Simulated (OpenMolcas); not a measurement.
# HS− (hydrosulfide): levels of theory compared

Aim: a comparison of 3 runs (HF/3-21G, PBE0/3-21G, UPBE/3-21G) of HS− (hydrosulfide). 

Program for the calculation: OpenMolcas 26.06.

## Step 1: Starting point

HS− has 2 atoms, charge -1, and is taken as a singlet. SMILES: `[SH-]`. The S1–H2 distance was set to 2.692 Å, away from the relaxed value.

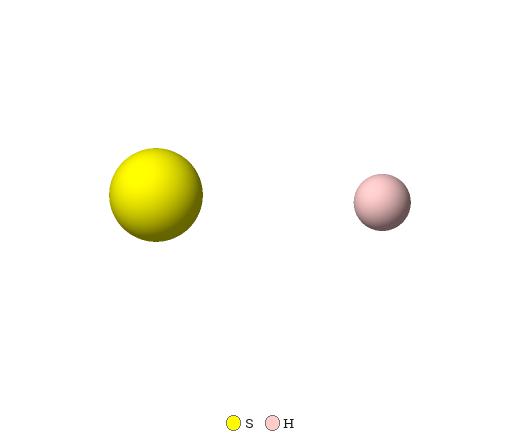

Viewed from a chosen angle; sulfur yellow, hydrogen pink.

## Step 2: A single-point energy at HF/3-21G (run 1)

Input file coord.xyz:

```xyz
2

S      1.724071    -0.563691     0.886485
H     -0.574700     0.187900    -0.295500
```

Input file test.input:

```
* HS Hartree-Fock
>>> EXPORT MOLCAS_PRINT=2
&gateway
baslib
$CurrDir
coord
coord.xyz
basis
3-21G
group
NoSym
&seward
&scf
charge
-1
thresholds
1e-10 1e-07 1e-07 1e-05
prorbitals
1 1
```

The basis set 3-21G is read from a file made from the Basis Set Exchange's data (not shown).

On the command line:

```sh
export MOLCAS_MEM=1860
pymolcas test.input > test.log
```

Output:

```text
--- Start Module: gateway ---
[...]
--- Stop Module: gateway /rc=_RC_ALL_IS_WELL_ ---
--- Start Module: seward ---
[...]
      Basis functions           15
--- Stop Module: seward /rc=_RC_ALL_IS_WELL_ ---
--- Start Module: scf ---
[...]
       Convergence after  14 Iterations
[...]
::    Total SCF energy                               -396.0028308615
[...]
      Total spin, S                                     0.0000000000
[...]
      Total electronic charge=   18.000000
      Total            charge=   -1.000000
[...]
      Dipole Moment (debye):
      Origin of the operator (angstrom)=    1.6538   -0.5407    0.8504
                   X=  3.3886E+00               Y= -1.1079E+00               Z=  1.7424E+00           Total=  3.9681E+00
      Center of Charge (angstrom)
[...]
--- Stop Module: scf /rc=_RC_ALL_IS_WELL_ ---
[...]
```

It took 1.6 s on 1 thread of Arm Neoverse V1, shared host; peak memory 0.37 GiB.

## Step 3: The energy at PBE0/3-21G (run 2)

coord.xyz is that of step 2.

Input file test.input:

```
&GATEWAY
 BasLib
 $CurrDir
 Coord
 coord.xyz
 Basis
 3-21G
 Group
 NoSym

&SEWARD
 GridInput
 Grid=UltraFine
 End of Grid

&SCF
 Charge
 -1
 KSDFT
 PBE0
 Thresholds
 1e-10 1e-07 1e-07 1e-05
 PrOrbitals
 1 1
```

The basis set 3-21G is read from a file made from the Basis Set Exchange's data (not shown).

On the command line:

```sh
export MOLCAS_MEM=1860
pymolcas test.input > test.log
```

Output:

```text
--- Start Module: gateway ---
[...]
--- Stop Module: gateway /rc=_RC_ALL_IS_WELL_ ---
--- Start Module: seward ---
[...]
      Basis functions           15
--- Stop Module: seward /rc=_RC_ALL_IS_WELL_ ---
--- Start Module: scf ---
[...]
       Convergence after  15 Iterations
[...]
::    Total KS-DFT energy                            -396.5561914621
[...]
      Total spin, S                                     0.0000000000
[...]
      Total electronic charge=   18.000000
      Total            charge=   -1.000000
[...]
      Dipole Moment (debye):
      Origin of the operator (angstrom)=    1.6538   -0.5407    0.8504
                   X=  2.1479E+00               Y= -7.0227E-01               Z=  1.1044E+00           Total=  2.5153E+00
      Center of Charge (angstrom)
[...]
--- Stop Module: scf /rc=_RC_ALL_IS_WELL_ ---
[...]
```

It took 3.3 s on 1 thread of Arm Neoverse V1, shared host; peak memory 0.37 GiB.

## Step 4: A single-point energy at UPBE/3-21G (run 3)

coord.xyz is that of step 3.

Input file test.input:

```
>>> EXPORT MOLCAS_PRINT=2

&GATEWAY
  BasLib=$CurrDir
  Coord=coord.xyz
  Basis=3-21G
  Group=NoSym

&SEWARD
  GridInput
  Grid=UltraFine
  End of Grid

&SCF
  UHF
  Charge=-1
  KSDFT=PBE
  Thresholds=1e-10 1e-07 1e-07 1e-05
  Scramble=0.25
  PrOrbitals=1 1
```

The basis set 3-21G is read from a file made from the Basis Set Exchange's data (not shown).

On the command line:

```sh
export MOLCAS_MEM=1860
pymolcas test.input > test.log
```

Output:

```text
--- Start Module: gateway ---
[...]
--- Stop Module: gateway /rc=_RC_ALL_IS_WELL_ ---
--- Start Module: seward ---
[...]
      Basis functions           15
--- Stop Module: seward /rc=_RC_ALL_IS_WELL_ ---
--- Start Module: scf ---
[...]
       Convergence after  22 Iterations
[...]
::    Total KS-DFT energy                            -396.5273043527
[...]
      Total spin, S                                    -0.0000000000
[...]
      Total electronic charge=   18.000000
      Total            charge=   -1.000000
[...]
      Dipole Moment (debye):
      Origin of the operator (angstrom)=    1.6538   -0.5407    0.8504
                   X=  1.9506E+00               Y= -6.3775E-01               Z=  1.0030E+00           Total=  2.2842E+00
      Center of Charge (angstrom)
[...]
--- Stop Module: scf /rc=_RC_ALL_IS_WELL_ ---
[...]
```

Wall time 4.8 s (1 thread of Arm Neoverse V1, shared host); peak memory 0.37 GiB.

## Step 5: The series

| run | level | integration grid | scramble | energy (Eh) | HOMO energy (eV) | LUMO energy (eV) | HOMO–LUMO gap (eV) | wall time |
| --- | --- | --- | --- | --- | --- | --- | --- | --- |
| 1 | HF/3-21G | – | – | -396.002831 | -2.38 | 5.91 | 8.30 | 1.6 s |
| 2 | PBE0/3-21G | UltraFine | – | -396.556191 | 0.33 | 2.65 | 2.32 | 3.3 s |
| 3 | UPBE/3-21G | UltraFine | 0.25 | -396.527304 | 1.80 | 1.94 | 0.15 | 4.8 s |

## Step 6: What came out

| quantity | value |
| --- | --- |
| run 3: total energy | -396.52730 Eh |
| run 3: HOMO energy | 1.80 eV |
| run 3: LUMO energy | 1.94 eV |
| run 3: HOMO–LUMO gap (to an unbound level, set by the basis) | 0.15 eV |

**Reading.** The HOMO–LUMO gap runs from 0.15 eV (UPBE/3-21G) to 8.30 eV (HF/3-21G). The empty levels of an anion lie above zero and hang on the basis. Totals of different functionals can't be ranked against each other. In runs 2, 3 the HOMO lies above zero, so the outermost electron may be held by the basis alone. All runs together took 9.7 s, the longest 4.8 s.
